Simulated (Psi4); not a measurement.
## BCl2F: energy and gradient calculation

The run: energy and gradient calculation of BCl2F, multiplicity 3. Method and program: BLYP/6-311+G**, UKS (Psi4 1.11).

The geometry is that of the parent species in another charge or spin state. The geometry comes from this level: PBE0-D4/def2-TZVP.

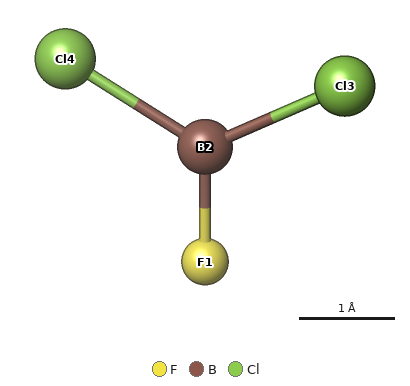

*The structure (ball-and-stick view, seen at a tilt; atoms are numbered from 1 in the order of the input).*

Bond lengths as drawn: B–Cl 1.74 Å and B–F 1.31 Å.

## Input (run.py)
```python
import psi4

psi4.set_memory('1600 MB')
psi4.set_num_threads(1)
psi4.set_output_file('output.dat', False)

molecule = psi4.geometry("""
0 3
F      0.114370    -1.165320    -0.781190
B      0.007910    -0.080610    -0.054040
Cl    -1.549540     0.373780     0.571420
Cl     1.427260     0.872140     0.263810
symmetry c1
no_reorient
no_com
""")

psi4.set_options({
    'basis': '6-311+G**',
    'reference': 'uks',
    'puream': True,
    'e_convergence': 1e-09,
    'd_convergence': 1e-08,
    'scf_type': 'pk',
    'dft_radial_points': 99,
    'dft_spherical_points': 590,
    'maxiter': 100,
})

e, wfn = psi4.gradient("blyp", return_wfn=True)
print('gradient / Eh bohr^-1')
print(e.np.round(6))
print(f'energy = {wfn.energy():.10f} Eh')
```

Launch command:
```bash
python run.py
```

## Log
```
Psi4 1.11 release

gradient() will perform analytic gradient computation.

   => Loading Basis Set <=

    Name: 6-311+G**
    Role: ORBITAL
    Keyword: BASIS

         ---------------------------------------------------------
                                   SCF
                              UKS Reference
                        1 Threads,   1525 MiB Core
         ---------------------------------------------------------

  ==> Geometry <==

    Molecular point group: c1
    Full point group: C1

    Geometry (in Angstrom), charge = 0, multiplicity = 3:

       Center              X                  Y                   Z               Mass
    ------------   -----------------  -----------------  -----------------  -----------------
         F            0.114370000000    -1.165320000000    -0.781190000000    18.998403162730
         B            0.007910000000    -0.080610000000    -0.054040000000    11.009305360000
         CL          -1.549540000000     0.373780000000     0.571420000000    34.968852682000
         CL           1.427260000000     0.872140000000     0.263810000000    34.968852682000

  Running in c1 symmetry.

  Rotational constants: A =      0.21795  B =      0.10475  C =      0.07075 [cm^-1]
  Rotational constants: A =   6533.98786  B =   3140.31978  C =   2120.95915 [MHz]
  Nuclear repulsion =  181.669072785720488

  Charge       = 0
  Multiplicity = 3
  Electrons    = 48
  Nalpha       = 25
  Nbeta        = 23

  ==> Algorithm <==

  SCF Algorithm Type is PK.
  DIIS enabled.
  MOM disabled.
  Fractional occupation disabled.
  Guess Type is SAD.
  Energy threshold   = 1.00e-09
  Density threshold  = 1.00e-08
  Integral threshold = 1.00e-12

  ==> Primary Basis <==

  Basis Set: 6-311+G**
    Blend: 6-311+G**
    Number of shells: 48
    Number of basis functions: 104
    Number of Cartesian functions: 108
    Spherical Harmonics?: true
    Max angular momentum: 2

  ==> DFT Potential <==

   => LibXC <=

    Version 7.1.2

   => Composite Functional: BLYP <=

    BLYP GGA Exchange-Correlation Functional

    Deriv               =              1
    GGA                 =           TRUE
    Meta                =          FALSE

    Exchange Hybrid     =          FALSE
    MP2 Hybrid          =          FALSE

   => Exchange Functionals <=

    1.0000     XC_GGA_X_B88

   => Correlation Functionals <=

    1.0000     XC_GGA_C_LYP

   => LibXC Density Thresholds  <==

    XC_GGA_C_LYP:  1.00E-14
    XC_GGA_X_B88:  1.00E-15

   => Molecular Quadrature <=

    Radial Scheme          =       TREUTLER
    Pruning Scheme         =           NONE
    Nuclear Scheme         =       TREUTLER

    Blocking Scheme        =         OCTREE
    BS radius alpha        =              1
    Pruning alpha          =              1
    Radial Points          =             99
    Spherical Points       =            590
    Total Points           =         227161
    Total Blocks           =           1784
    Max Points             =            256
    Max Functions          =             94
    Weights Tolerance      =       1.00E-15

  ==> Integral Setup <==

  Using in-core PK algorithm.
   Calculation information:
      Number of atoms:                   4
      Number of AO shells:              48
      Number of primitives:             90
      Number of atomic orbitals:       108
      Number of basis functions:       104

      Integral cutoff                 1.00e-12
      Number of threads:                 1

  Performing in-core PK
  Using 29817060 doubles for integral storage.
  We computed 571696 shell quartets total.
  Whereas there are 692076 unique shell quartets.

  ==> DiskJK: Disk-Based J/K Matrices <==

    J tasked:                  Yes
    K tasked:                   No
    wK tasked:                  No
    Memory [MiB]:              892
    Schwarz Cutoff:          1E-12

  Cached 50.0% of DFT collocation blocks in 0.250 [GiB].

  Minimum eigenvalue in the overlap matrix is 1.0797432659E-03.
  Reciprocal condition number of the overlap matrix is 1.5811206599E-04.
    Using symmetric orthogonalization.

  ==> Pre-Iterations <==

  SCF Guess: Superposition of Atomic Densities via on-the-fly atomic UHF (no occupation information).

   -------------------------
    Irrep   Nso     Nmo
   -------------------------
     A        104     104
   -------------------------
    Total     104     104
   -------------------------

  ==> Iterations <==

                        Total Energy        Delta E     RMS |[F,P]|

   @UKS iter SAD: -1045.09902019104811   -1.04510e+03   0.00000e+00
   @UKS iter   1: -1044.81641829235150    2.82602e-01   6.85434e-03 DIIS/ADIIS
   @UKS iter   2: -1043.22060993479568    1.59581e+00   1.79332e-02 DIIS/ADIIS
   @UKS iter   3: -1044.98806762325103   -1.76746e+00   3.54516e-03 DIIS/ADIIS
   @UKS iter   4: -1045.03048783844724   -4.24202e-02   1.81257e-03 DIIS/ADIIS
   @UKS iter   5: -1045.04384858031176   -1.33607e-02   5.35904e-04 DIIS/ADIIS
   @UKS iter   6: -1045.04545458063239   -1.60600e-03   8.96738e-05 DIIS
   @UKS iter   7: -1045.04549901313362   -4.44325e-05   1.79777e-05 DIIS
   @UKS iter   8: -1045.04547285276908    2.61604e-05   5.56348e-05 DIIS
   @UKS iter   9: -1045.04550068517233   -2.78324e-05   8.30668e-06 DIIS
   @UKS iter  10: -1045.04550119576720   -5.10595e-07   6.45557e-07 DIIS
   @UKS iter  11: -1045.04550119786654   -2.09934e-09   2.62167e-07 DIIS
   @UKS iter  12: -1045.04550119826695   -4.00405e-10   5.58437e-08 DIIS
   @UKS iter  13: -1045.04550119827968   -1.27329e-11   3.58668e-08 DIIS
   @UKS iter  14: -1045.04550119828673   -7.04858e-12   3.97583e-09 DIIS
  Energy and wave function converged.

  ==> Post-Iterations <==

   Electrons on quadrature grid:
      Nalpha   =   24.9999999688 ; deviation = -3.117e-08
      Nbeta    =   22.9999999686 ; deviation = -3.139e-08
      Ntotal   =   47.9999999374 ; deviation = -6.256e-08

   @Spin Contamination Metric:   3.300062238E-03
   @S^2 Expected:                2.000000000E+00
   @S^2 Observed:                2.003300062E+00
   @S   Expected:                1.000000000E+00
   @S   Observed:                1.000000000E+00

    Orbital Energies [Eh]
    ---------------------

    Alpha Occupied:

       1A   -100.818531     2A   -100.818530     3A    -24.288517
       4A     -9.246086     5A     -9.246058     6A     -7.079701
       7A     -7.079701     8A     -7.074363     9A     -7.074363
      10A     -7.067878    11A     -7.067877    12A     -6.586951
      13A     -1.116116    14A     -0.828146    15A     -0.804453
      16A     -0.502218    17A     -0.451512    18A     -0.448155
      19A     -0.413347    20A     -0.364712    21A     -0.360314
      22A     -0.344679    23A     -0.337516    24A     -0.328000
      25A     -0.064779

    Alpha Virtual:

      26A     -0.029019    27A      0.012565    28A      0.025841
      29A      0.027813    30A      0.031276    31A      0.058593
      32A      0.068882    33A      0.077690    34A      0.080327
      35A      0.093872    36A      0.106193    37A      0.116679
      38A      0.133070    39A      0.137270    40A      0.164475
      41A      0.257054    42A      0.263793    43A      0.276634
      44A      0.336155    45A      0.339450    46A      0.360468
      47A      0.368798    48A      0.411231    49A      0.413112
      50A      0.428565    51A      0.441768    52A      0.448382
      53A      0.474677    54A      0.480945    55A      0.517713
      56A      0.665234    57A      0.708038    58A      0.732788
      59A      0.761460    60A      0.763862    61A      0.771229
      62A      0.805026    63A      0.827377    64A      0.847235
      65A      1.035921    66A      1.049937    67A      1.121402
      68A      1.162940    69A      1.202491    70A      1.286020
      71A      1.313473    72A      1.318545    73A      1.450727
      74A      1.467557    75A      1.727496    76A      1.846755
      77A      2.133677    78A      2.143626    79A      2.170130
      80A      2.170338    81A      2.187437    82A      2.239486
      83A      2.393076    84A      2.425226    85A      3.678753
      86A      3.706258    87A      3.879497    88A      3.948606
      89A      4.344260    90A      6.129696    91A      6.156717
      92A      6.282994    93A      9.497959    94A      9.601416
      95A     14.158206    96A     25.580344    97A     25.619629
      98A     25.643146    99A     25.684361   100A     25.948351
     101A     26.122907   102A     66.245923   103A    214.704619
     104A    214.818110

    Beta Occupied:

       1A   -100.815375     2A   -100.815374     3A    -24.283129
       4A     -9.243139     5A     -9.243111     6A     -7.073049
       7A     -7.073049     8A     -7.071459     9A     -7.071459
      10A     -7.065103    11A     -7.065103    12A     -6.578444
      13A     -1.105780    14A     -0.809163    15A     -0.785832
      16A     -0.488282    17A     -0.437753    18A     -0.435713
      19A     -0.393080    20A     -0.347249    21A     -0.336826
      22A     -0.331136    23A     -0.316084

    Beta Virtual:

      24A     -0.305395    25A     -0.020429    26A     -0.005611
      27A      0.014322    28A      0.028123    29A      0.035287
      30A      0.040032    31A      0.060502    32A      0.077411
      33A      0.082532    34A      0.088256    35A      0.097033
      36A      0.107735    37A      0.120673    38A      0.136541
      39A      0.149651    40A      0.174996    41A      0.258855
      42A      0.266241    43A      0.277791    44A      0.344446
      45A      0.367926    46A      0.377176    47A      0.383253
      48A      0.421366    49A      0.423819    50A      0.431119
      51A      0.446304    52A      0.456816    53A      0.488757
      54A      0.491572    55A      0.539221    56A      0.692265
      57A      0.736783    58A      0.762967    59A      0.784203
      60A      0.789982    61A      0.793978    62A      0.830400
      63A      0.845263    64A      0.855340    65A      1.072881
      66A      1.081991    67A      1.134975    68A      1.192790
      69A      1.208866    70A      1.293723    71A      1.321189
      72A      1.343861    73A      1.462728    74A      1.479475
      75A      1.783566    76A      1.853559    77A      2.152670
      78A      2.157393    79A      2.177585    80A      2.181425
      81A      2.207894    82A      2.253806    83A      2.404162
      84A      2.443838    85A      3.695434    86A      3.722941
      87A      3.891319    88A      3.958277    89A      4.354174
      90A      6.144350    91A      6.170856    92A      6.288710
      93A      9.505410    94A      9.608956    95A     14.170598
      96A     25.585694    97A     25.636000    98A     25.648601
      99A     25.700534   100A     25.951481   101A     26.126462
     102A     66.252249   103A    214.708166   104A    214.821660

    Final Occupation by Irrep:
              A
    DOCC [    23 ]
    SOCC [     2 ]
    NA   [    25 ]
    NB   [    23 ]

  @UKS Final Energy: -1045.04550119828673

   => Energetics <=

    Nuclear Repulsion Energy =            181.6690727857204877
    One-Electron Energy =               -1803.8047612189502615
    Two-Electron Energy =                 648.1054871801317177
    DFT Exchange-Correlation Energy =     -71.0152999451886870
    Empirical Dispersion Energy =           0.0000000000000000
    VV10 Nonlocal Energy =                  0.0000000000000000
    Total Energy =                      -1045.0455011982867290

  UHF NO Occupations:
  HONO-2 :   23  A 1.9993353
  HONO-1 :   24  A 1.0000000
  HONO-0 :   25  A 1.0000000
  LUNO+0 :   26  A 0.0006647
  LUNO+1 :   27  A 0.0003459
  LUNO+2 :   28  A 0.0002280
  LUNO+3 :   29  A 0.0001192

Computation Completed

Properties will be evaluated at   0.000000,   0.000000,   0.000000 [a0]

Properties computed using the SCF density matrix

 Multipole Moments:

 ------------------------------------------------------------------------------------
     Multipole            Electronic (a.u.)      Nuclear  (a.u.)        Total (a.u.)
 ------------------------------------------------------------------------------------

 L = 1.  Multiply by 2.5417464519 to convert [e a0] to [Debye]
 Dipole X            :          1.8604289           -1.9083966           -0.0479677
 Dipole Y            :        -18.9559589           19.4447338            0.4887749
 Dipole Z            :        -12.7076610           13.0353308            0.3276698
 Magnitude           :                                                    0.5903976

 ------------------------------------------------------------------------------------

	total time  =         12 seconds =       0.20 minutes

         ------------------------------------------------------------
                                   SCF GRAD
         ------------------------------------------------------------

  ==> Geometry <==

    Molecular point group: c1
    Full point group: C1

    Geometry (in Angstrom), charge = 0, multiplicity = 3:

       Center              X                  Y                   Z               Mass
    ------------   -----------------  -----------------  -----------------  -----------------
         F            0.114370000000    -1.165320000000    -0.781190000000    18.998403162730
         B            0.007910000000    -0.080610000000    -0.054040000000    11.009305360000
         CL          -1.549540000000     0.373780000000     0.571420000000    34.968852682000
         CL           1.427260000000     0.872140000000     0.263810000000    34.968852682000

  Nuclear repulsion =  181.669072785720488

  ==> Basis Set <==

  Basis Set: 6-311+G**
    Blend: 6-311+G**
    Number of shells: 48
    Number of basis functions: 104
    Number of Cartesian functions: 108
    Spherical Harmonics?: true
    Max angular momentum: 2

  ==> DirectJKGrad: Integral-Direct SCF Gradients <==

    Gradient:                    1
    J tasked:                  Yes
    K tasked:                   No
    wK tasked:                  No
    Integrals threads:           1
    Schwarz Cutoff:          1E-12

  ==> DFT Potential <==

   => LibXC <=

    Version 7.1.2

   => Composite Functional: BLYP <=

    BLYP GGA Exchange-Correlation Functional

    Deriv               =              1
    GGA                 =           TRUE
    Meta                =          FALSE

    Exchange Hybrid     =          FALSE
    MP2 Hybrid          =          FALSE

   => Exchange Functionals <=

    1.0000     XC_GGA_X_B88

   => Correlation Functionals <=

    1.0000     XC_GGA_C_LYP

   => LibXC Density Thresholds  <==

    XC_GGA_C_LYP:  1.00E-14
    XC_GGA_X_B88:  1.00E-15

   => Molecular Quadrature <=

    Radial Scheme          =       TREUTLER
    Pruning Scheme         =           NONE
    Nuclear Scheme         =       TREUTLER

    Blocking Scheme        =         OCTREE
    BS radius alpha        =              1
    Pruning alpha          =              1
    Radial Points          =             99
    Spherical Points       =            590
    Total Points           =         227161
    Total Blocks           =           1784
    Max Points             =            256
    Max Functions          =             94
    Weights Tolerance      =       1.00E-15

  -Total Gradient:
     Atom            X                  Y                   Z
    ------   -----------------  -----------------  -----------------
       1       -0.005908976760     0.060208298420     0.040360724071
       2        0.001860217598    -0.018945743437    -0.012698525242
       3        0.033084620803    -0.015428828867    -0.017039104212
       4       -0.029036291259    -0.025829347582    -0.010620158241

	total time  =          4 seconds =       0.07 minutes
```

## Standard output
```
gradient / Eh bohr^-1
[[-0.005909  0.060208  0.040361]
 [ 0.00186  -0.018946 -0.012699]
 [ 0.033085 -0.015429 -0.017039]
 [-0.029036 -0.025829 -0.01062 ]]
energy = -1045.0455011983 Eh
```

## Summary

| quantity | value |
| --- | --- |
| outcome | converged |
| total energy | −1045.045501 hartree |
| basis functions | 104 |
| largest force | 3.740 eV/Å |
| ⟨S²⟩ | 2.003 |
| dipole moment | 1.50 D |
| hardware | 1 thread of Intel Xeon (Granite Rapids), 64 GiB of memory available, shared host |
| wall time | 17 s |
| peak memory | 0.69 GiB |
